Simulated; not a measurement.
# A vacancy of N at several sites of random wurtzite alloy of AlN and GaN (72 atoms), part 2 of 3

Aim: make a vacancy of N at several sites of random wurtzite alloy of AlN and GaN (72 atoms), relax each, and compare their energies.

Kohn-Sham DFT, r2SCAN, PAW (set soft_2), plane waves.

The cell: 18 Ga, 36 N and 18 Al. Only the Γ point is sampled, in a cell whose shortest periodic width is 8 Å.

So far. Step 2 (Single point at the start): The r.m.s. force at the start is 0.58 eV/Å. Step 3 (Relaxation): The relaxation converged after 4 steps, 1.55 eV below its start, with a largest force component of 0.045 eV/Å.

## (4) Single point at the relaxed geometry

The electronic structure is read at the final geometry, in a run of its own.

input.yaml

```yaml
crystal:
  lattice:
    - [9.4515, 0.0, 0.0]
    - [-4.72575, 8.18524, 0.0]
    - [0.0, 0.0, 10.167]
  atoms:
    - { symbol: Ga, position: [0.00231, 0.00239, 0.00015] }
    - { symbol: "N", position: [0.11448, 0.2286, 0.06104] }
    - { symbol: Al, position: [0.11329, 0.22433, 0.24815] }
    - { symbol: "N", position: [0.00616, 0.00421, 0.30551] }
    - { symbol: Ga, position: [0.00094, 0.00183, 0.49819] }
    - { symbol: "N", position: [0.11184, 0.22341, 0.56637] }
    [... 60 atom lines left out ...]
    - { symbol: Ga, position: [0.77756, 0.88733, 0.25016] }
    - { symbol: "N", position: [0.66368, 0.66106, 0.313] }
    - { symbol: Al, position: [0.66531, 0.66546, 0.50055] }
    - { symbol: "N", position: [0.77581, 0.88448, 0.5561] }
    - { symbol: Ga, position: [0.77804, 0.88828, 0.74807] }
    - { symbol: "N", position: [0.66351, 0.6617, 0.80685] }
kpoints:
  mp_grid: { grid: [1, 1, 1] }
hamiltonian:
  xc: r2scan
scf:
  occupations: { method: fermi_dirac, width: 0.05 }
output:
  forces: true
  stress: true
  populations: true
  dos:
    method: { smearing: { sigma: 0.15 } }
    de: 0.1
    projected: { site_lists: { Al: [Al], Ga: [Ga], "N": ["N"] } }
  eigenvalues: true
  write_density: true
  write_potential: true
  volumetric_format: npy
  elf: true
```

On the command line:

```bash
> dft run input.yaml --threads 4 --pin off --max-ram 8192MiB --backend cpu --events-out ev --progress --plain --runs-dir out
```

Numbers of over 12 decimals in the logs are rounded to 6 here.

Log:

```text
[...]
Crystal: 72 atoms, lattice volume = 786.548 Å³
Basis set: ecut = 500 eV, 19957 PW (Γ), exchange–correlation on 288×288×300 points (64 copies of the dense FFT grid, shifted against one another)
Bands: 306, of which v1, the nominal top of the filled ones, is band 234 counted from 1 (233 counted from 0)
Symmetry: 1 space group operations
[...]
k-points: 1
[...]
SCF iter   1: F=—  HF=-91881.425946 eV  |F-HF|=—  |Δ(HF+E_count)|=         —  Δρ=1.23e-2  dr2=8.42e-1  dr2_τ=4.95e0  ethr=1.77e-3  ⟨swp⟩=6.0  Hψ=1325  notcnv=0  defer=12
[...]
SCF iter   9: F=-91883.284703 eV  HF=-91883.284703 eV  |F-HF|=6.25e-8  |Δ(HF+E_count)|=   7.62e-8  Δρ=2.75e-6  dr2=5.55e-8  dr2_τ=6.75e-9  ethr=2.14e-11  ⟨swp⟩=18.0  Hψ=2553  notcnv=0
SCF 1 converged in 9 iterations: F = -91883.284703 eV  dr2 = 5.55e-8
[...]
SCF converged after 9 iterations
Free energy (F): -91883.284703 eV
[...]
Internal energy: -91883.284703 eV  (E = F + TS)
E sigma→0 (E₀):  -91883.284703 eV
Fermi energy:    10.010932 eV
[...]
--- Forces (eV/Å), atoms counted from 1 ---
  atom   1  Ga     0.02048580     0.02162871     0.01444822
  atom   2  N     -0.01666723    -0.02352850    -0.00991269
  atom   3  Al     0.01391069     0.01611101    -0.00551303
  atom   4  N     -0.00154716    -0.00670567     0.00535375
  atom   5  Ga    -0.00840477     0.03405448     0.00170971
  atom   6  N     -0.01203414    -0.02523643     0.00794739
  atom   7  Al     0.01635440     0.01706396     0.01541190
  atom   8  N     -0.01649938    -0.01913778    -0.00833953
  atom   9  Al     0.00766848    -0.00029000     0.00838156
  atom  10  N     -0.02482306     0.00748611    -0.02115725
  atom  11  Al     0.00542044     0.00981687     0.00396062
  atom  12  N      0.00132994    -0.01578361     0.02834107
  atom  13  Ga     0.01698085    -0.01063243    -0.01270183
  atom  14  N     -0.01859764     0.01146576     0.00080902
[...]
atom  71  Ga     0.00134020    -0.00979704    -0.00124532
  atom  72  N      0.00715791     0.02494496     0.01775822
  max |Σ_I F_I| component: 1.52e-3 eV/Å
--- Stress (GPa, compression-positive) ---
       -0.181575       0.006180       0.001556
        0.006180      -0.202902      -0.002994
        0.001555      -0.002948      -1.257965
  P = ⅓ Tr σ = -0.5475 GPa (-5.475 kbar)
--- Band table (eV) ---
[...]
--- Löwdin populations: 72 sites ---
  site symbol       q [e]
     0     Ga     12.1734
     1      N      6.0189
     2     Al      1.8234
[...]
71      N      5.9464
  spilling = 0.004338 (of n_electrons = 468.000000)
```

It took 34 s on 4 threads of Arm Neoverse V1, shared host; peak memory 2.3 GiB.

Numbers from this run:

```yaml
free_energy: -91883.2847 eV
free_energy_per_atom: -1276.1567 eV/atom
scf_cycles: 9
pressure: -0.5475 GPa
r_m_s_force_component: 0.01479 eV/Å
longest_force: 0.04889 eV/Å
fermi_energy: 10.01 eV
spacing_of_highest_filled_and_lowest_empty_level: 3.43 eV
spilling_of_the_projection: 0.004338
```

## (5) Vacancy of N, site N28

The site has 4 bonded neighbours (Al3Ga) at 1.92 Å on average, by cutoffs that count no bonds between two metal atoms or like ions. The change is made in the relaxed cell and the atoms are relaxed again, with spin allowed.

input.yaml

```yaml
crystal:
  lattice:
    - [9.4515, 0.0, 0.0]
    - [-4.72575, 8.18524, 0.0]
    - [0.0, 0.0, 10.167]
  atoms:
    [... atom lines 1 to 24 left out ...]
    - { symbol: Al, position: [0.33415, 0.00178, 0.0026] }
    - { symbol: "N", position: [0.44454, 0.22325, 0.05931] }
    - { symbol: Al, position: [0.44374, 0.22298, 0.24756], spin: 0.6 }
    - { symbol: Ga, position: [0.33426, 0.00143, 0.49733], spin: 0.6 }
    - { symbol: "N", position: [0.44389, 0.2223, 0.5671] }
    - { symbol: Al, position: [0.44422, 0.22402, 0.75436] }
    - { symbol: "N", position: [0.33603, 0.00546, 0.81579] }
    [... atom lines 32 to 71 left out ...]
magnetization:
  spin_polarized: true
kpoints:
  mp_grid: { grid: [1, 1, 1] }
hamiltonian:
  xc: r2scan
scf:
  occupations: { method: fermi_dirac, width: 0.025 }
  lower_state_search: "off"
output:
  forces: true
  eigenvalues: true
relax:
  f_tol: 0.05
  max_steps: 90
```

Log:

```text
[...]
Crystal: 71 atoms, lattice volume = 786.548 Å³
Basis set: ecut = 500 eV, 19957 PW (Γ), exchange–correlation on 288×288×300 points (64 copies of the dense FFT grid, shifted against one another)
Bands: 304, of which v1, the nominal top of the filled ones, is band 232 counted from 1 (231 counted from 0)
Symmetry: 1 space group operations
[...]
k-points: 1
[...]
Starting moments: Σ|m| = 2.4 μB on 4 of 71 sites
[...]
SCF iter   1: F=-91442.826371 eV  HF=-91518.630982 eV  |F-HF|=7.58e1  |Δ(HF+E_count)|=         —  Δρ=6.28e-2 (↑6.07e-2 ↓6.28e-2)  dr2=1.22e2  dr2_τ=3.68e0  dr2_m=8.04e-1  M=0.512 μB ∫|m|=0.860 μB  β_m=0.30  ethr=3.10e-3  ⟨swp⟩=6.0  Hψ=2396  notcnv=0  defer=8
[...]
spin=Collinear: Resta preconditioning applied to the charge; magnetization (m = ρ↑ − ρ↓) channel mixes plain (no charge-response kernel on spin).
SCF iter   2: F=-91480.937562 eV  HF=-91496.507849 eV  |F-HF|=1.56e1  |Δ(HF+E_count)|=    2.21e1  Δρ=3.68e-2 (↑3.56e-2 ↓3.68e-2)  dr2=3.85e1  dr2_τ=2.43e-1  dr2_m=4.39e-1  M=0.990 μB ∫|m|=1.224 μB  β_m=0.30  ethr=3.10e-3  ⟨swp⟩=3.0  Hψ=1193  notcnv=0  defer=132  κ⁻¹=1.0e0(r=1)
[...]
SCF iter   7: F=-91493.101223 eV  HF=-91493.081899 eV  |F-HF|=1.93e-2  |Δ(HF+E_count)|=   1.71e-2  Δρ=1.68e-3 (↑1.68e-3 ↓1.55e-3)  dr2=2.06e-3  dr2_τ=9.72e-5  dr2_m=1.83e-2  M=1.000 μB ∫|m|=1.185 μB  β_m=1.20  ethr=2.98e-6  ⟨swp⟩=2.0  Hψ=986  notcnv=0  defer=130
[...]
spin-set hold released at iteration 7 (site moments contracting): the magnetisation degrees of freedom join the quasi-Newton model from the next iteration; the mixer history was flushed
SCF iter   8: F=-91493.110475 eV  HF=-91493.097708 eV  |F-HF|=1.28e-2  |Δ(HF+E_count)|=   1.58e-2  Δρ=3.64e-4 (↑3.38e-4 ↓3.64e-4)  dr2=1.19e-3  dr2_τ=2.56e-5  dr2_m=6.23e-4  M=1.000 μB ∫|m|=1.204 μB  β_m=1.20  ethr=4.44e-7  ⟨swp⟩=3.5  Hψ=1176  notcnv=0  defer=130  κ⁻¹=1.0e0(r=1)
[...]
SCF iter  12: F=-91493.111947 eV  HF=-91493.111948 eV  |F-HF|=1.35e-6  |Δ(HF+E_count)|=   6.56e-5  Δρ=1.64e-5 (↑1.64e-5 ↓1.55e-5)  dr2=9.42e-6  dr2_τ=3.99e-8  dr2_m=4.49e-8  M=1.000 μB ∫|m|=1.210 μB  ethr=6.49e-9  ⟨swp⟩=14.5  Hψ=3374  notcnv=0
SCF 1 converged in 12 iterations: F = -91493.111947 eV  dr2 = 9.42e-6
[...]
relax step   1: F+E_penalty+E_count = -91493.11194687 eV  Δ(F+E_penalty+E_count) = +0.000e0 eV  max|allowed force component| = 7.787e-1 eV/Å  Δτ_max = 0.0000 Å  (12 SCF iters, dr2 threshold 6.25e-5 eV, accepted)
[... from here on, the SCF cycles and remarks between the steps are left out ...]
relax step   2: F+E_penalty+E_count = -91493.23108764 eV  Δ(F+E_penalty+E_count) = -1.191e-1 eV  max|allowed force component| = 3.286e-1 eV/Å  Δτ_max = 0.0368 Å  (7 SCF iters, dr2 threshold 3.79e-5 eV, accepted)
relax step   3: F+E_penalty+E_count = -91493.25632149 eV  Δ(F+E_penalty+E_count) = -2.523e-2 eV  max|allowed force component| = 9.996e-2 eV/Å  Δτ_max = 0.0291 Å  (8 SCF iters, dr2 threshold 6.75e-6 eV, accepted)
relax step   4: F+E_penalty+E_count = -91493.26067654 eV  Δ(F+E_penalty+E_count) = -4.355e-3 eV  max|allowed force component| = 6.303e-2 eV/Å  Δτ_max = 0.0181 Å  (11 SCF iters, accepted)
relax step   5: F+E_penalty+E_count = -91493.26352880 eV  Δ(F+E_penalty+E_count) = -2.852e-3 eV  max|allowed force component| = 5.376e-2 eV/Å  Δτ_max = 0.0137 Å  (11 SCF iters, accepted)
relax step   6: F+E_penalty+E_count = -91493.26725599 eV  Δ(F+E_penalty+E_count) = -3.727e-3 eV  max|allowed force component| = 6.492e-2 eV/Å  Δτ_max = 0.0318 Å  (11 SCF iters, accepted)
relax step   7: F+E_penalty+E_count = -91493.26922624 eV  Δ(F+E_penalty+E_count) = -1.970e-3 eV  max|allowed force component| = 4.944e-2 eV/Å  Δτ_max = 0.0117 Å  (8 SCF iters, dr2 threshold 3.07e-6 eV, accepted)
relax step   8: F+E_penalty+E_count = -91493.26922638 eV  Δ(F+E_penalty+E_count) = -1.439e-7 eV  max|allowed force component| = 4.937e-2 eV/Å  Δτ_max = 0.0000 Å  (3 SCF iters, accepted)
[...]
SCF iter   2: F=-91493.269226 eV  HF=-91493.269226 eV  |F-HF|=1.37e-8  |Δ(HF+E_count)|=   1.03e-8  Δρ=1.10e-6 (↑1.10e-6 ↓1.06e-6)  dr2=4.24e-8  dr2_τ=1.32e-10  dr2_m=1.54e-11  M=1.000 μB ∫|m|=1.213 μB  ethr=1.46e-11  ⟨swp⟩=3.5  Hψ=1269  notcnv=0
SCF 9 converged in 2 iterations: F = -91493.269226 eV  dr2 = 4.24e-8
SCF converged after 2 iterations
Stability not checked: this state was not tested for a lower state beside it, because the mixer in use, unlike msr1, does not test its closes by its own steps (another_mixer; see scf.mixing.algorithm and scf.lower_state_search)
Magnetization: 1.0000 μB (232.0000 up, 231.0000 down)
Absolute magnetization: 1.2052 μB (∫|ρ↑−ρ↓|, with the PAW one-centre terms)
[...]
Per-site moments (μB) at R_I (Å): [(0.0024484, 0.797968), (0.00012991, 0.781090), (0.0001685, 0.781744), (-0.000271211, 0.781877), (-5.293527728081902e-5, [...]
Free energy (F): -91493.269226 eV
[...]
Internal energy: -91493.269226 eV  (E = F + TS)
E sigma→0 (E₀):  -91493.269226 eV
Entropy (-TS):   -0.000000 eV (-0.000 meV/atom)
Fermi energy:    11.399159 eV
[...]
--- Forces (eV/Å), atoms counted from 1 ---
  atom   1  Ga     0.00169056    -0.00716445     0.01817277
  atom   2  N     -0.00254930     0.00447970    -0.00657343
  atom   3  Al    -0.00146970    -0.00309773     0.00046670
  atom   4  N     -0.01319414     0.00227244     0.00406111
  atom   5  Ga     0.00039545     0.00114669    -0.00326707
  atom   6  N      0.00028243     0.00057520    -0.00100763
  atom   7  Al     0.00507697     0.00345790    -0.00169332
  atom   8  N      0.00429677    -0.00196745    -0.01467553
  atom   9  Al     0.00056155    -0.00222857     0.00559870
  atom  10  N     -0.00082077    -0.00255436    -0.00241272
  atom  11  Al     0.00246512    -0.00216683    -0.00567878
  atom  12  N     -0.00608596    -0.00195811     0.00254940
  atom  13  Ga    -0.00065048     0.00149413     0.00015687
  atom  14  N     -0.00361670    -0.00172575    -0.00271158
[...]
atom  70  Ga     0.00078701    -0.00111316     0.00369585
  atom  71  N      0.00101225    -0.00296744    -0.01123101
  max |Σ_I F_I| component: 1.62e-3 eV/Å
--- Band table (eV) ---
[...]
--- Relaxed structure (8 steps of the walk, 8 accepted, 0 SCFs on fresh bases) ---
  F+E_penalty+E_count = -91493.26922638 eV   max|allowed force component| = 4.937e-2 eV/Å
  atoms:
    - { symbol: Ga, position: [0.000577697, 0.00201504, -0.00200725] }
    - { symbol: N, position: [0.113453, 0.227336, 0.061400] }
    - { symbol: Al, position: [0.112993, 0.222883, 0.248082] }
    - { symbol: N, position: [0.009272, 0.00238889, 0.304726] }
[...]
- { symbol: N, position: [0.663811, 0.662228, 0.806676] }
```

The job ended after 9.9 min (4 threads; peak memory 3 GiB).

The relaxation converged after 8 steps, 0.157 eV below its start, with a largest force component of 0.049 eV/Å.

The surroundings of the place of the removed atom, after relaxation: 10 atoms, nearest first, with positions taken from that point. Atoms keep their numbers of the cell before the removal, where the removed atom was number 28.

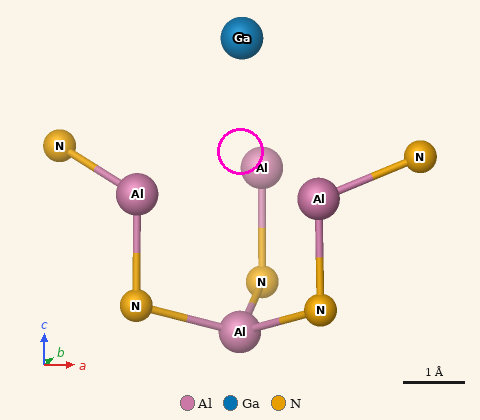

The atoms of the table, within 3.1 Å (arrows a, b, c point along x, y, z); some may hide others. A ring marks the centre wherever it is empty.

```
atom      x      y      z  distance (Å)  bonds
Al27  -0.01   1.80  -0.53          1.88      3
Ga29   0.01   0.09   1.90          1.90      3
Al43   1.54  -0.97  -0.60          1.92      3
Al19  -1.55  -0.96  -0.62          1.93      3
Al25   0.00  -0.02  -3.03          3.03      4
 N26   0.00   1.80  -2.45          3.04      4
  N4  -3.07   0.01   0.01          3.07      4
 N52   3.07  -0.03   0.02          3.07      4
 N42   1.56  -0.93  -2.48          3.08      4
 N18  -1.57  -0.93  -2.50          3.10      4
```

The column of bonds counts only the pairs N-Al within 2.33 Å, N-Ga within 2.38 Å; other neighbours, such as metal atoms beside each other in a compound, aren't counted, and periodic images can show an atom twice.

The largest move is 0.11 Å, by Ga29.

## (6) Vacancy of N, site N54

The site has 4 bonded neighbours (Ga4) at 1.94 Å on average. 

input.yaml, the sections that differ from step 5:

```yaml
crystal:
  lattice:
    - [9.4515, 0.0, 0.0]
    - [-4.72575, 8.18524, 0.0]
    - [0.0, 0.0, 10.167]
  atoms:
    [... atom lines 1 to 50 left out ...]
    - { symbol: Ga, position: [0.77861, 0.22478, 0.24704] }
    - { symbol: "N", position: [0.66207, 0.99903, 0.30653] }
    - { symbol: Ga, position: [0.66579, 0.99964, 0.49813], spin: 0.6 }
    - { symbol: Ga, position: [0.77938, 0.22593, 0.75183], spin: 0.6 }
    - { symbol: "N", position: [0.66631, 0.00016, 0.80934] }
    - { symbol: Al, position: [0.66553, 0.33426, 0.00042] }
    - { symbol: "N", position: [0.77496, 0.55103, 0.06418] }
    [... atom lines 58 to 71 left out ...]
# magnetization, kpoints, hamiltonian, scf, output, relax: as in step 5
```

Log:

```text
[...]
Crystal: 71 atoms, lattice volume = 786.548 Å³
Basis set: ecut = 500 eV, 19957 PW (Γ), exchange–correlation on 288×288×300 points (64 copies of the dense FFT grid, shifted against one another)
Bands: 304, of which v1, the nominal top of the filled ones, is band 232 counted from 1 (231 counted from 0)
Symmetry: 1 space group operations
[...]
k-points: 1
[...]
Starting moments: Σ|m| = 2.4 μB on 4 of 71 sites
[...]
SCF iter   1: F=-91446.961203 eV  HF=-91519.621894 eV  |F-HF|=7.27e1  |Δ(HF+E_count)|=         —  Δρ=6.74e-2 (↑6.02e-2 ↓6.74e-2)  dr2=1.19e2  dr2_τ=3.66e0  dr2_m=3.02e0  M=0.933 μB ∫|m|=1.009 μB  β_m=0.30  ethr=3.10e-3  ⟨swp⟩=6.0  Hψ=2406  notcnv=0  defer=13
[...]
SCF iter   3: F=-91494.033717 eV  HF=-91493.507194 eV  |F-HF|=5.27e-1  |Δ(HF+E_count)|=    4.59e0  Δρ=2.03e-2 (↑1.79e-2 ↓2.03e-2)  dr2=4.94e0  dr2_τ=2.06e-1  dr2_m=7.59e-1  M=1.000 μB ∫|m|=1.123 μB  β_m=0.30  ethr=3.10e-3  ⟨swp⟩=4.0  Hψ=1704  notcnv=0  defer=120  κ⁻¹=9.1e-3(r=2)
[...]
SCF iter   7: F=-91494.615134 eV  HF=-91494.601940 eV  |F-HF|=1.32e-2  |Δ(HF+E_count)|=   9.90e-3  Δρ=2.71e-3 (↑2.71e-3 ↓2.60e-3)  dr2=1.89e-3  dr2_τ=7.67e-5  dr2_m=5.03e-2  M=0.997 μB ∫|m|=1.162 μB  β_m=1.20  ethr=4.15e-6  ⟨swp⟩=2.0  Hψ=864  notcnv=0  defer=120
[...]
SCF iter  13: F=-91494.620095 eV  HF=-91494.620086 eV  |F-HF|=8.53e-6  |Δ(HF+E_count)|=   3.97e-6  Δρ=7.93e-6 (↑7.69e-6 ↓7.93e-6)  dr2=1.92e-6  dr2_τ=9.53e-9  dr2_m=5.69e-8  M=0.999 μB ∫|m|=1.217 μB  ethr=2.64e-9  ⟨swp⟩=2.0  Hψ=1898  notcnv=0
SCF 1 converged in 13 iterations: F = -91494.620095 eV  dr2 = 1.92e-6
[...]
relax step   1: F+E_penalty+E_count = -91494.62009458 eV  Δ(F+E_penalty+E_count) = +0.000e0 eV  max|allowed force component| = 8.836e-1 eV/Å  Δτ_max = 0.0000 Å  (13 SCF iters, dr2 threshold 6.25e-5 eV, accepted)
[...]
relax step   2: F+E_penalty+E_count = -91494.82387667 eV  Δ(F+E_penalty+E_count) = -2.038e-1 eV  max|allowed force component| = 3.219e-1 eV/Å  Δτ_max = 0.0911 Å  (9 SCF iters, dr2 threshold 4.88e-5 eV, accepted)
[...]
relax step   3: F+E_penalty+E_count = -91494.86157103 eV  Δ(F+E_penalty+E_count) = -3.769e-2 eV  max|allowed force component| = 9.275e-2 eV/Å  Δτ_max = 0.0315 Å  (9 SCF iters, dr2 threshold 6.48e-6 eV, accepted)
[...]
relax step   4: F+E_penalty+E_count = -91494.87002823 eV  Δ(F+E_penalty+E_count) = -8.457e-3 eV  max|allowed force component| = 7.678e-2 eV/Å  Δτ_max = 0.0361 Å  (12 SCF iters, accepted)
[...]
relax step   5: F+E_penalty+E_count = -91494.87402895 eV  Δ(F+E_penalty+E_count) = -4.001e-3 eV  max|allowed force component| = 4.002e-2 eV/Å  Δτ_max = 0.0116 Å  (10 SCF iters, accepted)
[...]
SCF iter   2: F=-91494.874029 eV  HF=-91494.874029 eV  |F-HF|=1.23e-8  |Δ(HF+E_count)|=   1.25e-8  Δρ=6.32e-7 (↑6.19e-7 ↓6.32e-7)  dr2=1.08e-8  dr2_τ=5.87e-11  dr2_m=3.26e-11  M=1.000 μB ∫|m|=1.227 μB  ethr=4.16e-12  ⟨swp⟩=3.0  Hψ=1081  notcnv=0
SCF 6 converged in 2 iterations: F = -91494.874029 eV  dr2 = 1.08e-8
SCF converged after 2 iterations
[...]
Magnetization: 1.0000 μB (232.0000 up, 231.0000 down)
Absolute magnetization: 1.2114 μB (∫|ρ↑−ρ↓|, with the PAW one-centre terms)
[...]
Per-site moments (μB) at R_I (Å): [(0.000137229, 0.797397), (0.00304839, 0.781508), (0.00031098, 0.780782), (0.000159893, 0.780782), (0.000110761, 0.796028), [...]
Free energy (F): -91494.874029 eV
[...]
Internal energy: -91494.874029 eV  (E = F + TS)
E sigma→0 (E₀):  -91494.874029 eV
Fermi energy:    11.385080 eV
[...]
Σ components = -91494.874029   (vs F -91494.874029, Δ=0.00e0)
--- Forces (eV/Å), atoms counted from 1 ---
  atom   1  Ga     0.00249479    -0.00664686    -0.00007987
  atom   2  N      0.00332688    -0.00294929     0.00474449
  atom   3  Al     0.00205529    -0.00408766     0.00165759
  atom   4  N     -0.00063567     0.00210266     0.00048477
[...]
atom  71  N      0.00302254    -0.00924669     0.00437826
  max |Σ_I F_I| component: 1.56e-3 eV/Å
--- Band table (eV) ---
[...]
--- Relaxed structure (5 steps of the walk, 5 accepted, 0 SCFs on fresh bases) ---
  F+E_penalty+E_count = -91494.87402895 eV   max|allowed force component| = 4.002e-2 eV/Å
  atoms:
    - { symbol: Ga, position: [0.00259517, 0.00265888, -0.000108357] }
    - { symbol: N, position: [0.114809, 0.228029, 0.062639] }
    - { symbol: Al, position: [0.112909, 0.223232, 0.249095] }
    - { symbol: N, position: [0.00555137, 0.00294566, 0.305670] }
[...]
- { symbol: N, position: [0.664369, 0.663878, 0.805465] }
```

The job ended after 7.4 min (4 threads; peak memory 3 GiB; 29 min of CPU time).

The relaxation converged after 5 steps, 0.254 eV below its start, with a largest force component of 0.040 eV/Å.

## (7) Vacancy of N, site N60

The site has 4 bonded neighbours (Al2Ga2) at 1.93 Å on average. 

Input and log are left out; they have the form of those shown for this kind of step.

It took 6.6 min on 4 threads of Arm Neoverse V1, shared host; peak memory 3 GiB.

The relaxation converged after 5 steps, 0.219 eV below its start, with a largest force component of 0.018 eV/Å.

## (8) Vacancy of N, site N72

The site has 4 bonded neighbours (Al2Ga2) at 1.92 Å on average. 

Input and log are left out; they have the form of those shown for this kind of step.

Run time: 6.2 min. Hardware: 4 threads of Arm Neoverse V1, shared host; peak memory 3 GiB; 25 min of CPU time.

The relaxation converged after 5 steps, 0.219 eV below its start, with a largest force component of 0.040 eV/Å.

The surroundings of the place of the removed atom, after relaxation: 10 atoms, nearest first, with positions taken from that point. Atoms keep their numbers of the cell before the removal, where the removed atom was number 72.

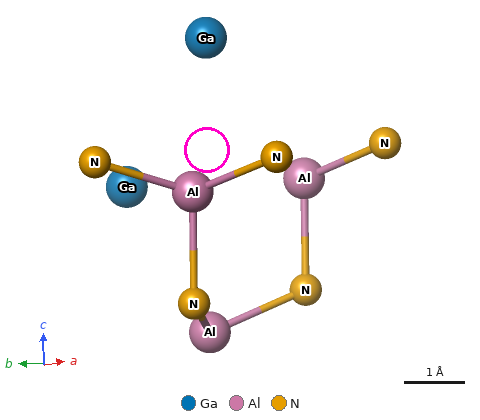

The atoms of the table, within 3.1 Å (arrows a, b, c point along x, y, z); some may hide others. A ring marks the centre wherever it is empty.

```
atom      x      y      z  distance (Å)  bonds
Ga71   0.03   1.75  -0.66          1.87      3
Al63   1.59  -0.84  -0.58          1.89      3
Al39  -1.59  -0.87  -0.57          1.90      3
Ga65  -0.01  -0.06   1.91          1.91      3
 N62   1.55  -0.84  -2.47          3.03      4
 N38  -1.57  -0.82  -2.47          3.04      4
 N64   1.53  -2.63   0.06          3.04      4
 N40  -1.57  -2.66   0.05          3.09      4
Al69   0.00   0.06  -3.10          3.10      4
 N48  -3.14   0.02   0.03          3.14      4
```

The column of bonds counts only the pairs N-Al within 2.33 Å, N-Ga within 2.38 Å; other neighbours, such as metal atoms beside each other in a compound, aren't counted, and periodic images can show an atom twice.

The largest move is 0.12 Å, by Ga71.

(Part 2 of 3 ends here.)

[Logs are printed without paths, hosts, clocks, repeated set-up lines and the standing remarks that a program may print on its own settings, such as how far it seeks lower states.]

[Hosts, paths, dates, database ids (printed as entryN), source tags and the programs' standing remarks are cut or masked in the printed files.]
